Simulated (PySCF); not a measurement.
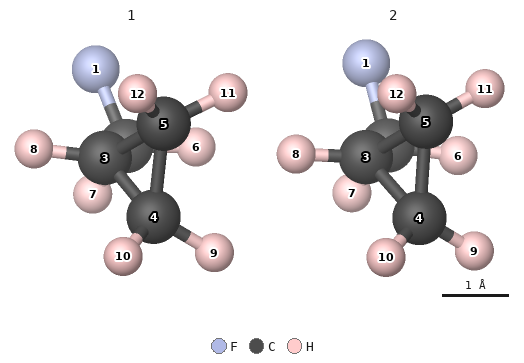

Two geometries of C4H7F, drawn at one scale. One is the start of a relaxation, the other its converged end. The picture is a ball-and-stick view, seen from a free direction.

Computed with PBE0-D3(BJ)/def2-SVP geometry optimisation, gas phase in PySCF 2.14.0, density-fitted response routines. 

Q: Which geometry has the lower energy?

A: Structure 2 is the relaxed one. The start comes from MMFF94s. Its atoms were then displaced at random by about 0.03 Å. Over 9 geometry steps the energy falls by 15.6 kcal/mol. The F atom moves most after the best rigid fit: 0.17 Å. Largest moves by element: F 0.17 Å, H 0.13 Å, C 0.09 Å. Among the contacts that change: C–C 1.373 → 1.501 Å, C–H 1.146 → 1.095 Å, C–H 1.049 → 1.092 Å, C–C 1.538 → 1.494 Å. Bond angles that change, for instance: C–C–H 126.9° → 117.9°, C–C–H 125.8° → 116.8°, C–C–H 105.5° → 114.1°. The run took 32 s on 1 thread of Arm Neoverse V1 (shared host).
